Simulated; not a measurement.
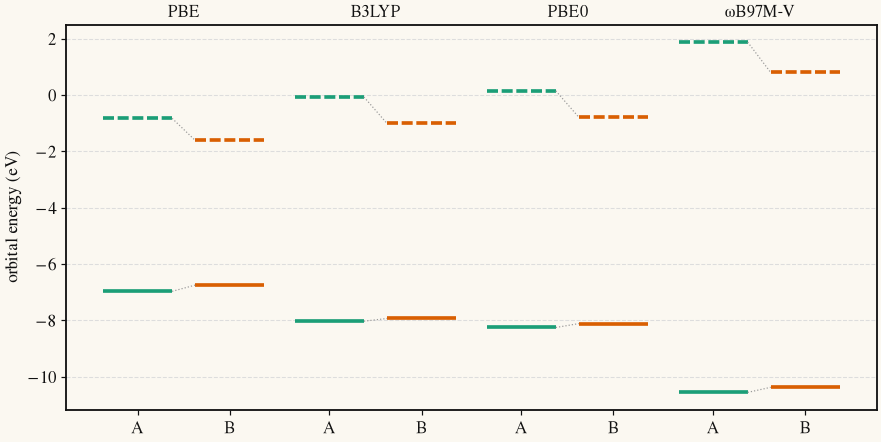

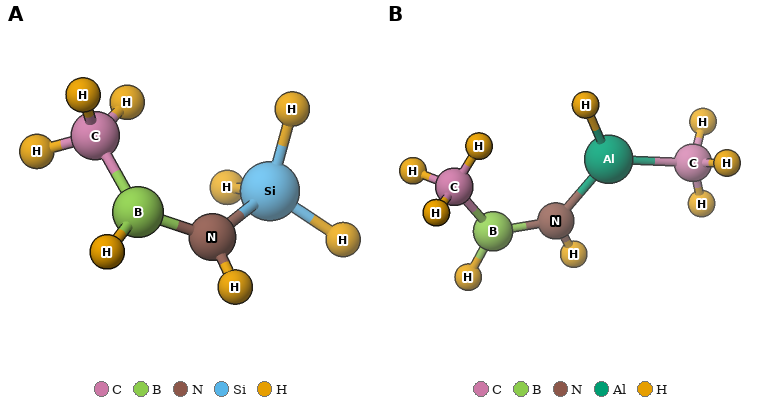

One change: A, CH₈BNSi (SMILES CBN[SiH3]), becomes B, C₂H₉AlBN (SMILES CB[NH][AlH][CH3]). SiH₃ on N is replaced by CH₄Al (bound through Al). HOMO (solid) and LUMO (dashed) computed in def2-TZVPP at PBE0-D4/def2-TZVP geometries, both minima by their frequencies, gas phase. Empty levels above zero depend strongly on the basis.

What does the change do to HOMO and LUMO?

PBE: the HOMO rises by 0.22 eV, the LUMO falls by 0.78 eV, and the separation goes from 6.14 to 5.14 eV. B3LYP: the HOMO rises by 0.10 eV, the LUMO falls by 0.94 eV, and the separation goes from 7.96 to 6.92 eV. PBE0: the HOMO rises by 0.14 eV, the LUMO falls by 0.94 eV, and the separation goes from 8.40 to 7.32 eV. ωB97M-V: the HOMO rises by 0.18 eV, the LUMO falls by 1.08 eV, and the separation goes from 12.43 to 11.18 eV.

Do the functionals agree on the effect?

They agree on the direction for both levels; the HOMO shift lies between 0.10 and 0.22 eV and the LUMO shift between −1.08 and −0.78 eV, while the separations themselves differ by up to 6.3 eV between functionals.

Known limits of this run: one conformer of each flexible molecule.
